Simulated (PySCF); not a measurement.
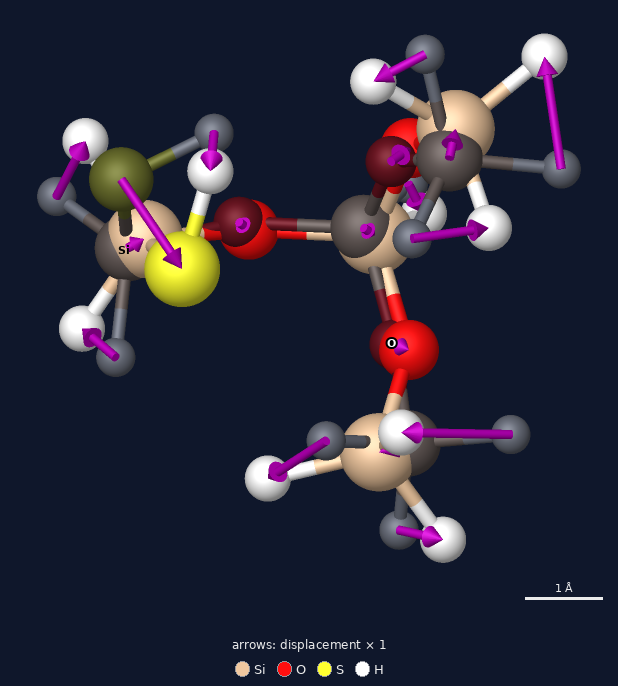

This is a relaxation of Si₄H₁₀SO₃. The starting structure is drawn faded, the final one solid; purple arrows show the displacements, at their true length. The two geometries are superimposed by the best rigid fit.

The picture is a ball-and-stick view, seen at a tilt.

The start comes from GFN2-xTB. Its atoms were then displaced at random by about 0.01 Å.

Method: PySCF, PBE0-D3(BJ)/def2-SVP geometry optimisation, gas phase. 

**What did the optimiser do to the structure, and how much energy did it gain?**

The atom that moves furthest after the best rigid fit is an H atom (1.68 Å). By element the largest moves are H 1.68 Å, S 1.42 Å, O 0.49 Å, Si 0.46 Å. Some distances before and after: O–Si 1.594 → 1.660 Å, O–Si 1.578 → 1.640 Å, H–Si 1.440 → 1.485 Å, O–Si 1.606 → 1.645 Å. Bond angles that change, for instance: Si–O–Si 145.8° → 138.0°, O–Si–H 102.9° → 109.1°, H–Si–H 117.3° → 111.9°. Among other motions, groups turn about S–Si by about 70°, O–Si by about 70°, O–Si by about 55°. The energy falls by 63.4 kJ/mol in 22 geometry steps.

Run time: the PBE0-D3(BJ)/def2-SVP geometry optimisation behind this (18 atoms in its input) took 13 min on one thread of Arm Neoverse N1, with a peak memory of 0.92 GiB. The host was shared with other jobs.
